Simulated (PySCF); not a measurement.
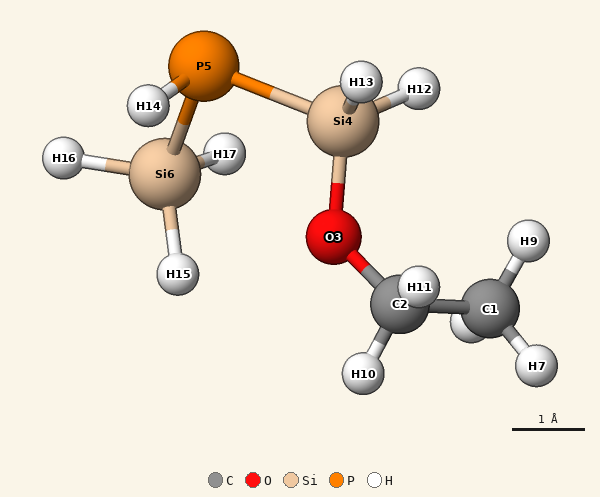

*The structure (ball-and-stick view, seen at a tilt; atoms are numbered from 1 in the order of the input).*

## C$_{2}$H$_{11}$OPSi$_{2}$: NMR shielding calculation

System: C$_{2}$H$_{11}$OPSi$_{2}$.
Method: GIAO PBE0/pcSseg-1 NMR shielding, non-relativistic, gas phase (PySCF 2.14.0).

The geometry comes from this level: GFN2-xTB. Figures and captions count atoms from 1; the log counts them from 0 in places.

## Input file
```
{"job": {"kind": "nmr", "xc": "PBE0", "basis": "pcSseg-1"}, "charge": 0, "multiplicity": 1}
C     -2.389101    -0.300183    -0.900202
C     -1.823538     0.499807     0.261643
O     -0.449302     0.279963     0.442570
Si     0.308624    -1.072449     0.906873
P      2.466708    -0.561982     1.089443
Si     2.786920     0.813377    -0.634061
H     -3.430448    -0.034358    -1.059829
H     -1.825191    -0.088424    -1.805074
H     -2.321831    -1.363921    -0.687632
H     -1.938995     1.572831     0.075427
H     -2.356390     0.244087     1.184536
H      0.179512    -2.160685    -0.066768
H     -0.196353    -1.536975     2.202825
H      2.301179     0.436988     2.023260
H      1.757427     1.838744    -0.815133
H      4.073419     1.471656    -0.396066
H      2.850361    -0.026446    -1.831722
```

The first line tells a small driver script what to run in PySCF; the rest is the geometry in Å.

Command:
```bash
OMP_NUM_THREADS=1 python <driver script> task.json out
```

## Log
```
coarse grid: 14952 points
cycle   1  E = -1077.6851266261  dE =  3.775e-01  |g| = 6.664e-01  |ddm| = 3.550e+00
cycle   2  E = -1077.5624860714  dE =  1.226e-01  |g| = 1.050e+00  |ddm| = 1.499e+00
cycle   3  E = -1077.7663868282  dE = -2.039e-01  |g| = 1.006e-01  |ddm| = 1.062e+00
cycle   4  E = -1077.7683170594  dE = -1.930e-03  |g| = 3.632e-02  |ddm| = 1.177e-01
cycle   5  E = -1077.7686434942  dE = -3.264e-04  |g| = 4.420e-03  |ddm| = 3.630e-02
cycle   6  E = -1077.7686471564  dE = -3.662e-06  |g| = 8.899e-04  |ddm| = 4.131e-03
final grid: 128496 points
cycle   7  E = -1077.8133927146  dE = -2.116e-05  |g| = 1.012e-02  |ddm| = 2.209e-02
cycle   8  E = -1077.8133749119  dE =  1.780e-05  |g| = 1.422e-02  |ddm| = 1.562e-02
cycle   9  E = -1077.8134121108  dE = -3.720e-05  |g| = 1.378e-03  |ddm| = 9.669e-03
cycle  10  E = -1077.8134125229  dE = -4.121e-07  |g| = 1.519e-04  |ddm| = 1.423e-03
cycle  11  E = -1077.8134125282  dE = -5.340e-09  |g| = 3.548e-05  |ddm| = 1.828e-04
cycle  12  E = -1077.8134125285  dE = -2.528e-10  |g| = 1.072e-05  |ddm| = 4.586e-05
```

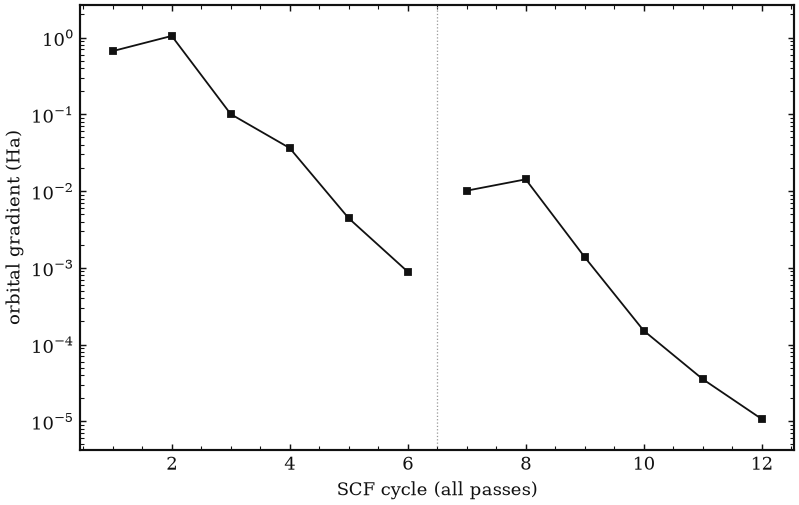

*Convergence of the self-consistent field: orbital gradient against the SCF cycle. The dotted line marks the change from a coarse to the final integration grid.*

The first 6 cycles use a coarse grid, the final grid takes over at cycle 7, and the field converges after 12 cycles in all.

```
converged SCF energy = -1077.8134125285

GIAO shielding tensors (ppm)
atom      isotropic    diamagn.    paramagn.     s11        s22        s33       span
  0 C      167.464     249.770     -82.306    151.253    167.961    183.177     31.924
  1 C      121.955     240.454    -118.498     91.028    106.613    168.225     77.197
  2 O      293.162     401.795    -108.633    237.976    305.133    336.379     98.403
  3 Si     374.080     882.311    -508.231    294.310    371.284    456.645    162.335
  4 P      623.990     970.567    -346.577    589.485    595.109    687.376     97.890
  5 Si     434.757     880.762    -446.005    401.412    435.692    467.166     65.754
  6 H       30.687      27.728       2.958     26.835     27.397     37.828     10.993
  7 H       30.370      31.250      -0.880     26.680     29.208     35.221      8.541
  8 H       30.213      30.676      -0.464     26.165     29.861     34.612      8.447
  9 H       27.570      29.581      -2.011     22.040     27.481     33.189     11.148
 10 H       27.791      29.431      -1.641     22.768     27.491     33.112     10.344
 11 H       26.438      31.436      -4.998     21.957     26.125     31.231      9.274
 12 H       26.465      30.258      -3.793     22.476     25.151     31.768      9.291
 13 H       30.996      32.852      -1.856     25.915     27.327     39.746     13.831
 14 H       27.349      30.445      -3.096     22.689     27.076     32.281      9.591
 15 H       27.619      28.887      -1.268     23.683     25.239     33.933     10.250
 16 H       27.730      29.904      -2.175     24.674     25.120     33.395      8.721
```

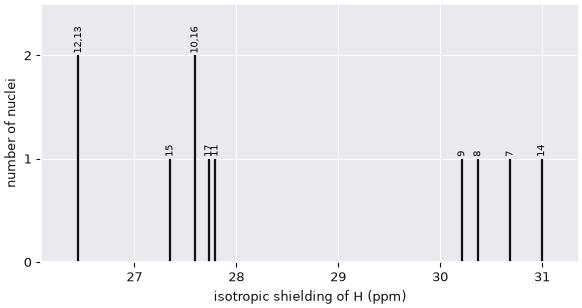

*Isotropic shieldings of the hydrogen nuclei in this fixed geometry, labelled by atom number; shielding grows to the right, so chemical shift grows to the left.*

The least shielded is H12 (26.4 ppm), the most shielded H14 (31.0 ppm).

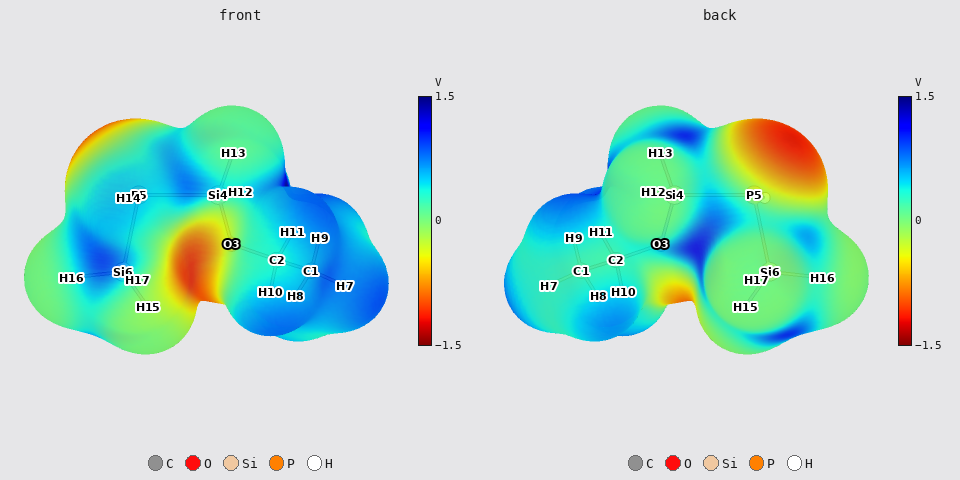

*The electrostatic potential painted on the density surface at 0.002 e/bohr³, seen at a tilt and from behind; the colour scale runs from red (negative) to blue (positive).*

A positive charge is drawn to the negative regions and a negative charge to the positive ones. Its dipole moment is 2.51 D.

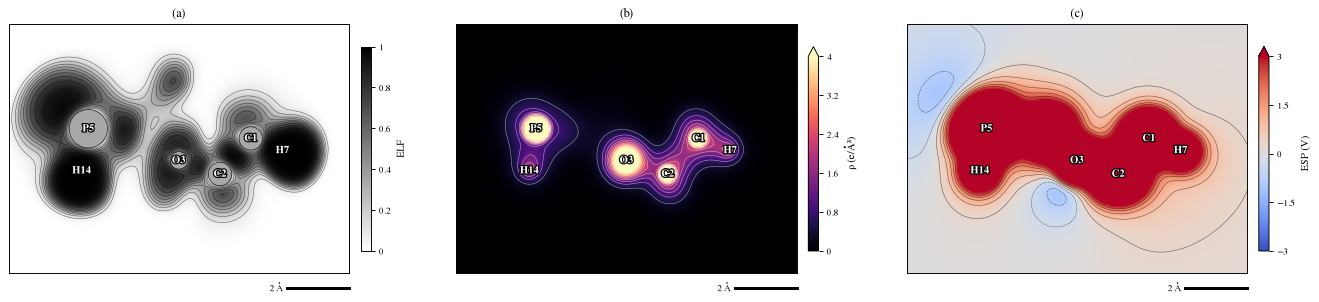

*(a) ELF; (b) total electron density; (c) electrostatic potential on the plane of atoms C2, C1 and H7. Grey discs, where drawn, cover atomic cores.*

Atoms in the plane: C, O, P and H. C–C (1.52 Å): ρ is about 1.7 e/Å³ halfway; the ELF peaks at about 0.95 between the atoms (a covalent bond). P–H (1.38 Å): ρ at the midpoint is about 1.1 e/Å³; the ELF climbs to about 1 towards the hydrogen.

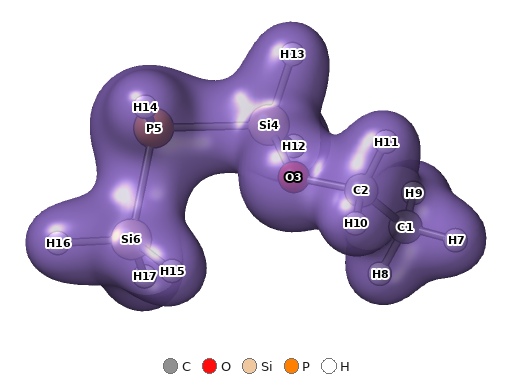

*Isosurface of the electron density at 0.2 e/Å³ (purple), seen face on.*

At this value the surface is in one piece. On the grid the lowest density along these lines, outside the cores, is 1.7 e/Å³ (C–O, 1.40 Å), 1.7 e/Å³ (C–C, 1.52 Å), 1 e/Å³ (Si–O, 1.62 Å) and 0.66 e/Å³ (Si–P, 2.23 Å).

## Key numbers

| quantity | value |
| --- | --- |
| outcome | converged |
| total energy | −1077.813413 hartree |
| HOMO | −7.15 eV |
| LUMO | 0.13 eV |
| dipole moment | 2.51 D |
| isotropic shielding, C | 122.0 to 167.5 ppm |
| isotropic shielding, O | 293.2 ppm |
| isotropic shielding, Si | 374.1 to 434.8 ppm |
| isotropic shielding, P | 624.0 ppm |
| isotropic shielding, H | 26.4 to 31.0 ppm |
| hardware | 1 CPU thread, shared host |
| wall time | 30 s |
| peak memory | 0.82 GiB |

Hardware: one thread of Arm Neoverse V2. The machine was shared with other jobs.
